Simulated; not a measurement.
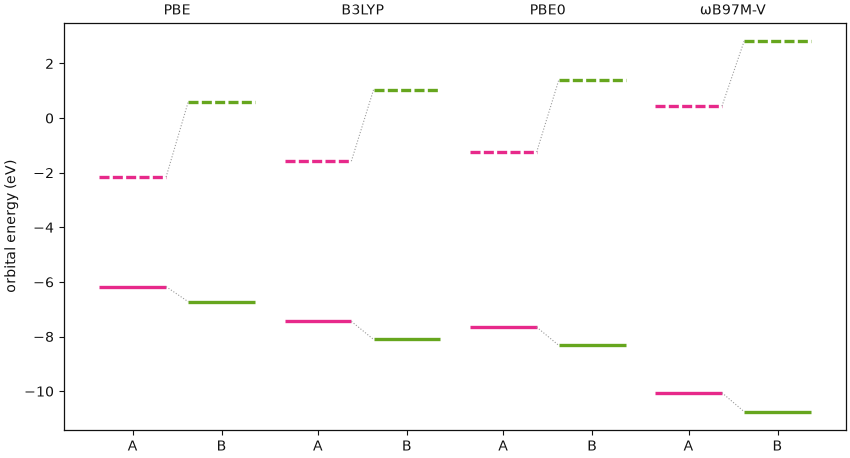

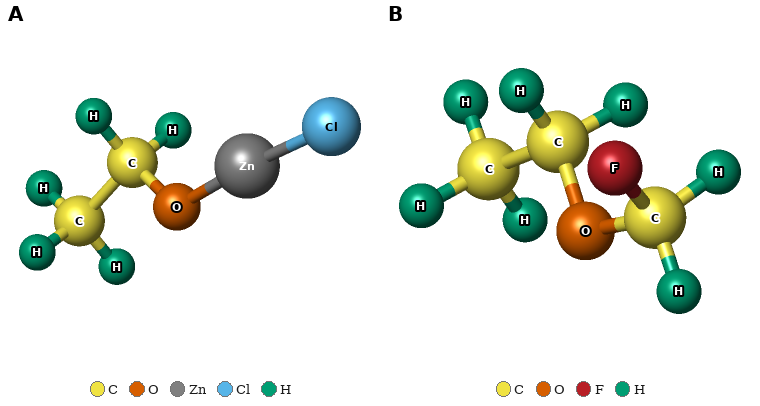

One change: A, C₂H₅ClOZn (SMILES CC[O][Zn][Cl]), becomes B, C₃H₇FO (SMILES CCOCF). ZnCl (bound through Zn) on O is replaced by CH₂F (bound through C). HOMO (solid) and LUMO (dashed) computed in def2-TZVPP at PBE0-D4/def2-TZVP geometries, both minima by their frequencies, gas phase. Empty levels above zero depend strongly on the basis.

What does the change do to HOMO and LUMO?

PBE: the HOMO falls by 0.55 eV, the LUMO rises by 2.77 eV, and the separation goes from 4.01 to 7.33 eV. B3LYP: the HOMO falls by 0.66 eV, the LUMO rises by 2.62 eV, and the separation goes from 5.87 to 9.15 eV. PBE0: the HOMO falls by 0.67 eV, the LUMO rises by 2.65 eV, and the separation goes from 6.41 to 9.73 eV. ωB97M-V: the HOMO falls by 0.69 eV, the LUMO rises by 2.38 eV, and the separation goes from 10.49 to 13.57 eV.

Do the functionals agree on the effect?

They agree on the direction for both levels; the HOMO shift lies between −0.69 and −0.55 eV and the LUMO shift between 2.38 and 2.77 eV, while the separations themselves differ by up to 6.5 eV between functionals.

Known limits of this run: one conformer of each flexible molecule.
